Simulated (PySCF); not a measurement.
C3H7NSi

Input

```
{"job": {"kind": "uv", "xc": "PBE0", "basis": "def2-SVPD", "nstates": 8, "ntriplets": 3}, "charge": 0, "multiplicity": 1}
C     -0.880175    -0.829385     0.802408
C     -0.409202     0.023116    -0.379456
Si     1.510591     0.139809    -0.476667
C     -0.946898     1.345928    -0.277286
N     -1.355924     2.410561    -0.175416
H     -0.542116    -0.399338     1.743253
H     -0.479545    -1.837665     0.719567
H     -1.967908    -0.891134     0.827783
H     -0.788114    -0.411589    -1.311438
H      2.003893     0.744116     0.758558
H      1.863429     0.940377    -1.646013
H      1.993167    -1.235482    -0.611319
```

Launched as:

```sh
OMP_NUM_THREADS=1 python probes_run.py task.json out
```

Geometry: GFN2-xTB.

All numbers below come from PySCF 2.14.0, PBE0/def2-SVPD, SCF density, gas phase.

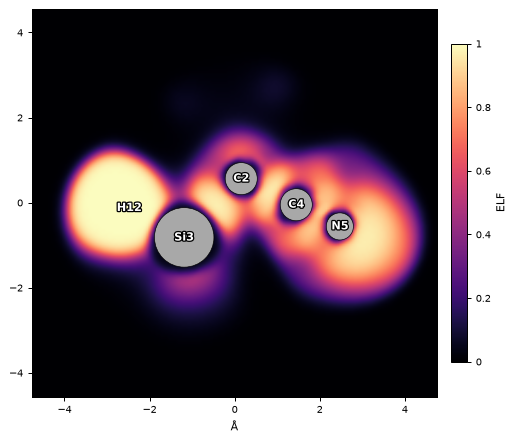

Figure 1. ELF on the plane of atoms C2, Si3 and H12. Grey discs cover the atomic cores.

What do the fields say about this system?

The section cuts through C, Si, N and H sites. C–N (1.15 Å): the ELF peaks at about 0.85 between the atoms; a multiple bond. C–C (1.43 Å): the ELF peaks at about 0.95 between the atoms; localised, covalent bonding. C–Si (1.93 Å): the ELF peaks at about 0.95 between the atoms (a covalent bond). Si–H (1.46 Å): the ELF climbs to about 1 towards the hydrogen, as it does in any bond to H. The ELF also peaks beside N5, away from the bonds: lone-pair regions.

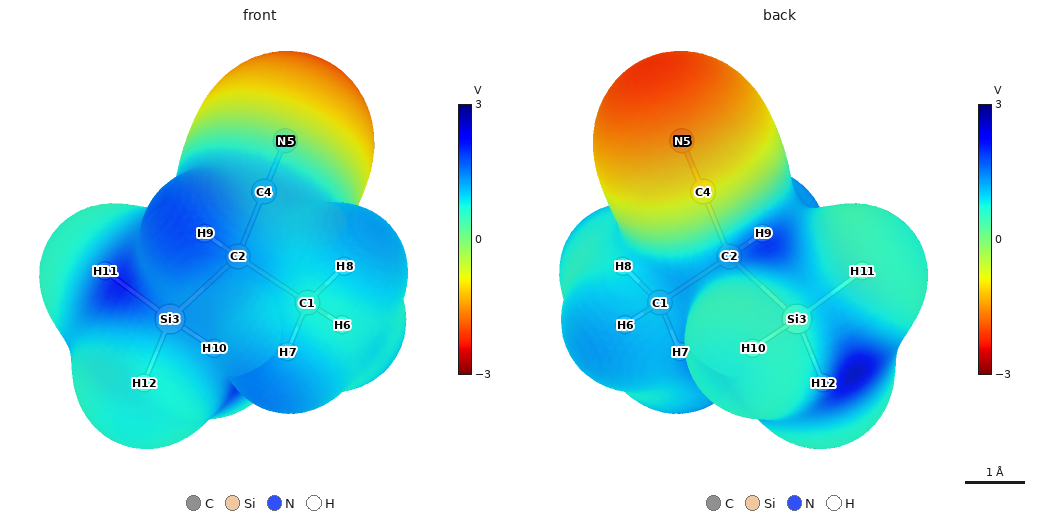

Figure 2. The electrostatic potential painted on the density surface at 0.004 e/bohr³, seen from the front and from behind; the colour scale runs from red (negative) to blue (positive).

Where is the surface potential most negative and most positive?

The most negative region (about −2.2 V) lies over N5, the most positive (about +2.3 V) over Si3. N5 is a likely acceptor of a hydrogen bond.

The TDDFT PBE0/def2-SVPD run behind this (12 atoms in its input) took 46 s of wall time on one thread of Intel Xeon at 2.5 GHz, with a peak memory of 0.64 GiB. The host was shared, so the time is rough.
